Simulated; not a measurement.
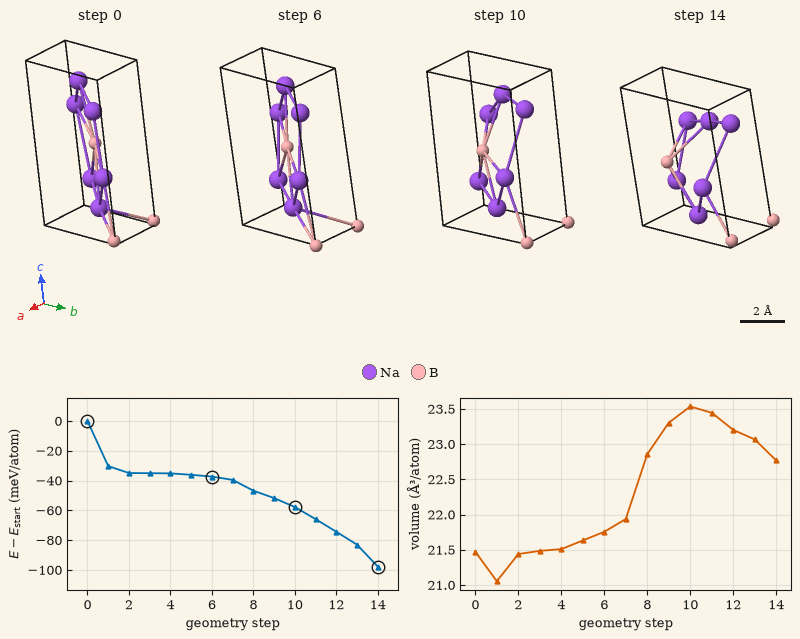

Frames of a relaxation of crystalline Na3B (built on the TiAl3 (D0_22)_139 type) (coarse preliminary run), marked on the history of the run. The picture is a ball-and-stick view of the cell of the calculation, reduced to other axes, seen slightly off an axis. Lengths and directions refer to the drawn axes.

These are results of DFT PBE, scalar-relativistic, plane waves, PAW, not measurements.

Input
```yaml
crystal:
  lattice:
    - [0.0278365987, -4.6380372157, 0.0127820342]
    - [2.2590251025, -2.3220234151, -3.9316789455]
    - [7.0681493899, -2.371686998, 4.1312172991]
  atoms:
    - { symbol: Na, position: [0.2642276659, 0.2537074249, 0.2471378665] }
    - { symbol: Na, position: [0.7464753016, 0.7090705108, 0.7751835504] }
    - { symbol: Na, position: [0.8493526959, 0.8933963536, 0.3611158259] }
    - { symbol: Na, position: [0.3796054219, 0.3949765475, 0.865237339] }
    - { symbol: Na, position: [0.643902367, 0.6239918461, 0.1478797898] }
    - { symbol: Na, position: [0.1286143555, 0.1385592854, 0.6221451694] }
    - { symbol: B, position: [-0.0035266852, 1.0230462627, -0.0218273466] }
    - { symbol: B, position: [0.4913488773, 0.4632517691, 0.5031278057] }
basis:
  ecutwfc: 420
kpoints:
  mp_grid: { grid: [6, 6, 6] }
hamiltonian:
  xc: pbe
scf:
  occupations: { method: gaussian, width: 0.1 }
output:
  forces: true
  stress: true
  eigenvalues: true
relax:
  adjacent_minimum: "off"
  f_tol: 0.015
  max_steps: 120
  cell: { stress_tol: 0.15 }
```

Launched with:
```bash
dft run input.yaml --threads 1 --pin off --max-ram 2560MiB --backend cpu --events-out ev --progress --plain --runs-dir out
```

Describe the path.

The run was cut off at its time limit before the relaxation converged, so the last structure is only a point on the way. After 14 geometry steps the energy has fallen by 97.7 meV per atom. Largest force component: 0.57 eV/Å at the start, 0.45 eV/Å at the end. Pressure: 0.41 GPa at the start and −0.04 GPa at the end. The largest move relative to the cell is that of B8, 1.69 Å roughly along [1 −2 0]. By element the largest moves are B 1.69 Å, Na 1.52 Å. Cell: a 4.638 → 4.870 Å (+5.0 %), b 5.089 → 5.928 Å (+16.5 %), c 8.465 → 7.341 Å (−13.3 %), β 74.8° → 70.6°, γ 63.0° → 65.7°. Volume +6.0 %. Near-neighbour distances that change, for instance: Na3–B8 2.820 → 5.596 Å, Na1–B8 3.147 → 5.517 Å, Na1–Na2 4.559 → 2.874 Å, Na5–B7 3.143 → 4.643 Å. New bonds form: Na1–Na2 (4.56 → 2.87 Å). Bonds break: Na1–Na3 (3.04 → 4.31 Å), Na2–Na5 (3.08 → 4.40 Å). Bond angles that change, for instance: Na4–Na1–Na6 177.9° → 102.3°, Na4–B8–Na5 168.6° → 101.1°, Na5–Na1–Na6 112.2° → 66.3°. The space group stays P1 (No. 1). Cost: 13 min on 1 thread of Intel(R) Xeon(R) Platinum 8375C CPU @ 2.90GHz (Ice Lake), with other jobs on the host, peak memory 0.8 GiB. From step 0 to 6: Na2 moves most (0.58 Å), volume +1.3 %, energy −37.3 meV per atom. From step 6 to 10: Na1 moves most (0.68 Å), volume +8.2 %, energy −20.4 meV per atom. From step 10 to 14: B8 moves most (0.73 Å), volume −3.3 %, energy −40.0 meV per atom.

```tsv
step	E − E(0), meV/atom	largest force component, eV/Å	pressure, GPa	volume, Å³/atom
0	0.00	0.5673	0.41	21.474
1	-30.24	0.1869	0.45	21.055
2	-34.89	0.0133	0.03	21.440
3	-35.01	0.0106	0.00	21.485
4	-35.12	0.0145	-0.01	21.510
5	-36.08	0.0594	0.07	21.633
6	-37.26	0.0792	0.31	21.756
7	-39.49	0.1085	0.55	21.938
8	-46.76	0.0740	0.01	22.858
9	-51.70	0.0905	-0.17	23.304
10	-57.70	0.0953	-0.28	23.535
11	-65.84	0.1056	-0.21	23.446
12	-74.31	0.0830	-0.03	23.203
13	-83.00	0.1065	-0.06	23.068
14	-97.74	0.4499	-0.04	22.769
```
